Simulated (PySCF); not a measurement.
# Excited-state calculation of C₂H₆GeS₂

The run: excited-state calculation of C₂H₆GeS₂. Method and program: TDA wB97X/def2-SVPD, vertical, gas phase, core orbitals frozen in the response (PySCF 2.14.0).

Some settings of this run were made unusual or wrong on purpose. The geometry comes from this level: GFN2-xTB.

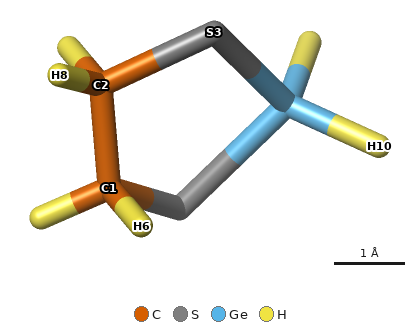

**Figure 1.** The input geometry (stick view, seen at a tilt; atoms are numbered from 1 in the order of the input). Sticks mark near contacts. Bond lengths as drawn: C–C 1.51 Å, C–H 1.09 Å, C–S 1.84 Å, Ge–H 1.52 Å and Ge–S 2.22 Å.

**The input**
```
{"job": {"kind": "uv", "xc": "wB97X", "basis": "def2-SVPD", "nstates": 25, "ntriplets": 0, "tda": true, "scf": {"level_shift": 0.9, "max_cycle": 51}}, "charge": 0, "multiplicity": 1}
C     -0.796909    -1.012862    -0.182196
C     -1.206457     0.343608     0.341865
S      0.143663     1.141997     1.295808
Ge     1.736214     0.579807    -0.144628
S      0.606137    -0.893740    -1.360312
H     -0.509076    -1.678724     0.631434
H     -1.612361    -1.464135    -0.747165
H     -2.036910     0.245907     1.040777
H     -1.495037     1.009526    -0.471379
H      2.942184     0.004566     0.577773
H      2.233976     1.726721    -1.007941
```

The first line tells a small driver script what to run in PySCF; the rest is the geometry in Å.

Hardware: 1 CPU thread, shared host.

Launched with:
```bash
OMP_NUM_THREADS=1 python <driver script> task.json out
```

**Log**
```
final grid: 91184 points
cycle   1  E = -2952.4714174217  dE =  1.857e-01  |g| = 8.657e-01  |ddm| = 3.822e+00
cycle   2  E = -2952.6875495932  dE = -2.161e-01  |g| = 2.764e-01  |ddm| = 1.216e+00
cycle   3  E = -2952.7091245807  dE = -2.157e-02  |g| = 1.331e-01  |ddm| = 5.058e-01
cycle   4  E = -2952.7158099642  dE = -6.685e-03  |g| = 7.587e-02  |ddm| = 2.758e-01
cycle   5  E = -2952.7188089788  dE = -2.999e-03  |g| = 4.714e-02  |ddm| = 1.669e-01
cycle   6  E = -2952.7202005220  dE = -1.392e-03  |g| = 2.977e-02  |ddm| = 1.197e-01
cycle   7  E = -2952.7208054571  dE = -6.049e-04  |g| = 1.908e-02  |ddm| = 8.009e-02
cycle   8  E = -2952.7210640939  dE = -2.586e-04  |g| = 1.237e-02  |ddm| = 5.195e-02
cycle   9  E = -2952.7211717061  dE = -1.076e-04  |g| = 7.956e-03  |ddm| = 3.128e-02
cycle  10  E = -2952.7212154780  dE = -4.377e-05  |g| = 5.033e-03  |ddm| = 1.817e-02
cycle  11  E = -2952.7212326964  dE = -1.722e-05  |g| = 3.232e-03  |ddm| = 1.082e-02
cycle  12  E = -2952.7212397478  dE = -7.051e-06  |g| = 2.066e-03  |ddm| = 6.761e-03
cycle  13  E = -2952.7212425895  dE = -2.842e-06  |g| = 1.322e-03  |ddm| = 4.252e-03
cycle  14  E = -2952.7212437549  dE = -1.165e-06  |g| = 8.518e-04  |ddm| = 2.738e-03
cycle  15  E = -2952.7212442342  dE = -4.792e-07  |g| = 5.492e-04  |ddm| = 1.763e-03
cycle  16  E = -2952.7212444348  dE = -2.006e-07  |g| = 3.543e-04  |ddm| = 1.157e-03
cycle  17  E = -2952.7212445189  dE = -8.414e-08  |g| = 2.292e-04  |ddm| = 7.487e-04
cycle  18  E = -2952.7212445544  dE = -3.551e-08  |g| = 1.491e-04  |ddm| = 4.857e-04
cycle  19  E = -2952.7212445697  dE = -1.531e-08  |g| = 9.630e-05  |ddm| = 3.177e-04
cycle  20  E = -2952.7212445762  dE = -6.490e-09  |g| = 6.288e-05  |ddm| = 2.075e-04
cycle  21  E = -2952.7212445790  dE = -2.795e-09  |g| = 4.117e-05  |ddm| = 1.361e-04
cycle  22  E = -2952.7212445802  dE = -1.222e-09  |g| = 2.675e-05  |ddm| = 9.024e-05
cycle  23  E = -2952.7212445808  dE = -5.248e-10  |g| = 1.759e-05  |ddm| = 5.931e-05
level shift removed, Fock matrix diagonalised once more
converged SCF energy = -2952.7212445808

Static polarisability (au): isotropic 90.221, principal 73.704 96.208 100.751

Singlet excitations
state   eV       nm        f      main configurations
  1   5.4292    228.4   0.00813   H->L 0.81
  2   5.4438    227.8   0.00089   H-1->L 0.81
  3   6.0979    203.3   0.00274   H->L+1 0.84
  4   6.2843    197.3   0.02401   H-1->L+1 0.81, H->L+3 0.10
  5   7.0561    175.7   0.00527   H->L+2 0.85
  6   7.1603    173.2   0.00565   H-1->L+2 0.82
  7   7.2604    170.8   0.04614   H-2->L 0.69
  8   7.3883    167.8   0.00139   H-1->L+3 0.49, H->L+7 0.15
  9   7.4461    166.5   0.02937   H->L+3 0.33, H-1->L+7 0.16, H-1->L+4 0.11
 10   7.7280    160.4   0.01138   H-2->L+1 0.33, H->L+4 0.24, H-3->L 0.15
 11   7.7910    159.1   0.00005   H-2->L+1 0.45, H->L+9 0.24, H->L+4 0.17
 12   7.8160    158.6   0.09902   H-1->L+4 0.47, H->L+3 0.21
 13   7.9067    156.8   0.09043   H-1->L+5 0.44, H->L+6 0.23, H-1->L+4 0.08
 14   7.9228    156.5   0.00187   H->L+5 0.40, H-1->L+6 0.21, H->L+4 0.09
 15   8.1165    152.8   0.02609   H-3->L 0.30, H->L+4 0.20, H->L+5 0.16
 16   8.1286    152.5   0.20201   H-3->L+1 0.32, H-1->L+9 0.25, H-2->L+3 0.17
 17   8.3951    147.7   0.13076   H-1->L+9 0.23, H-3->L+1 0.19
 18   8.4137    147.4   0.02627   H->L+6 0.38, H-1->L+7 0.19, H-1->L+5 0.09
 19   8.4601    146.6   0.00619   H-1->L+6 0.50, H->L+7 0.17
 20   8.4944    146.0   0.07963   H->L+9 0.38, H-3->L 0.21, H-2->L+1 0.08
 21   8.5424    145.1   0.04839   H->L+8 0.49
 22   8.6011    144.1   0.01223   H-1->L+8 0.49, H-1->L+11 0.09
 23   8.7304    142.0   0.00018   H-2->L+2 0.56, H-4->L 0.12, H-3->L+1 0.09
 24   8.8491    140.1   0.09245   H-4->L 0.41, H-1->L+9 0.08
 25   8.9619    138.3   0.04218   H-6->L+1 0.40, H-4->L+1 0.34
```

**Outcome**

| quantity | value |
| --- | --- |
| outcome | converged |
| total energy | −2952.721245 hartree |
| HOMO | −9.34 eV |
| LUMO | 1.40 eV |
| dipole moment | 1.04 D |
| mean polarisability | 90.22 a.u. |
| lowest excitation | 5.43 eV |
| wall time | 82 s |
| peak memory | 0.84 GiB |

**Diagnosis**

Some settings of this run were drawn to be unusual or wrong. It converged; results that depend on the unusual settings are not reference values. Spin–orbit coupling is left out, which matters for the heavy atoms.

Hardware: one thread of Intel Xeon at 2.7 GHz. The machine was shared with other jobs.
